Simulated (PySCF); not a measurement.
C₃H₁₁NOSi₂

The calculation's input:

```
{"job": {"kind": "nmr", "xc": "PBE0", "basis": "pcSseg-1"}, "charge": 0, "multiplicity": 1}
C     -2.427435    -1.361748     0.537998
C     -2.274988    -0.246785    -0.158640
Si    -1.193632     1.220352     0.350688
O     -1.806165     2.596554    -0.289312
Si     0.986593     0.967365    -0.334224
N      1.472599    -0.606433     0.156971
C      2.783334    -1.132693    -0.124719
H     -3.036379    -2.187319     0.200320
H     -1.952687    -1.496139     1.496826
H     -2.784597    -0.180773    -1.115521
H     -1.425732     1.510405     1.768581
H     -1.933811     2.709465    -1.226142
H      1.889887     2.040778     0.143777
H      1.205338     0.969673    -1.796553
H      1.099711    -0.983090     1.014643
H      3.538090    -0.790687     0.593088
H      3.084682    -0.798290    -1.114629
H      2.766432    -2.224318    -0.114810
```

Command:

```sh
OMP_NUM_THREADS=1 python probes_run.py task.json out
```

Geometry: GFN2-xTB.

The calculation used PBE0/pcSseg-1, SCF density, gas phase, non-relativistic in PySCF 2.14.0.

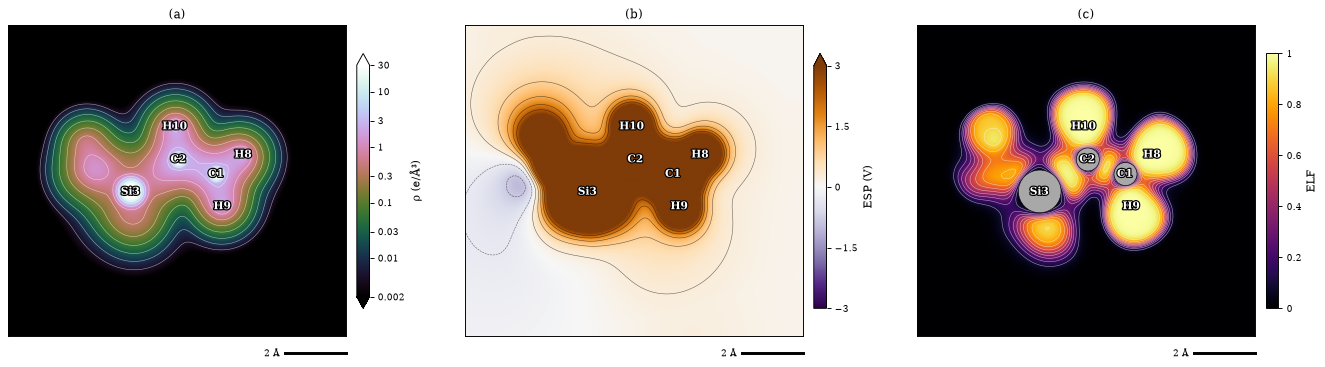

Figure 1. (a) total electron density; (b) electrostatic potential; (c) ELF on the plane of atoms C1, C2 and H10. Grey discs cover the atomic cores in the ELF map.

Q: Describe what can be read from this map.

A: The section cuts through C, Si and H sites.
C–C (1.32 Å): the density is about 2.3 e/Å³ at the midpoint; the ELF peaks at about 0.90 between the atoms (a short, multiple covalent bond).
C–Si (1.89 Å): the density is about 0.93 e/Å³ at the midpoint; the ELF peaks at about 0.95 between the atoms; a shared electron pair.
In this plane, outside the dense part of the molecule, the potential is most negative (−1.0 V) near O4, which lies off the plane.

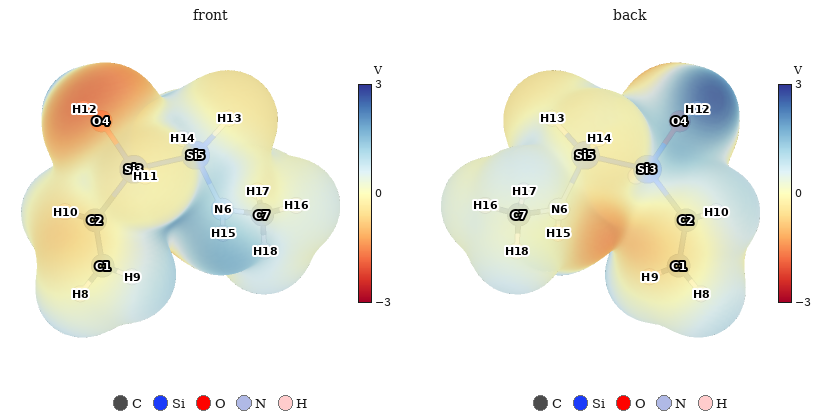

Figure 2. The electrostatic potential painted on the density surface at 0.002 e/bohr³, seen from the front and from behind; the colour scale runs from red (negative) to blue (positive).

Q: Which sites attract a positive test charge, and which a negative one?

A: A positive charge is drawn to the negative regions and a negative charge to the positive ones. The most negative region (about −1.6 V) lies over O4, the most positive (about +2.4 V) over H12. O4 is a likely acceptor of a hydrogen bond.

Q: What dipole moment does the calculation give?

A: Its dipole moment is 1.73 D.

Time and hardware: the PBE0/pcSseg-1 NMR shielding run behind this (18 atoms in its input) took 33 s of wall time on one thread of Arm Neoverse V2, with a peak memory of 0.83 GiB. The host was shared with other jobs.
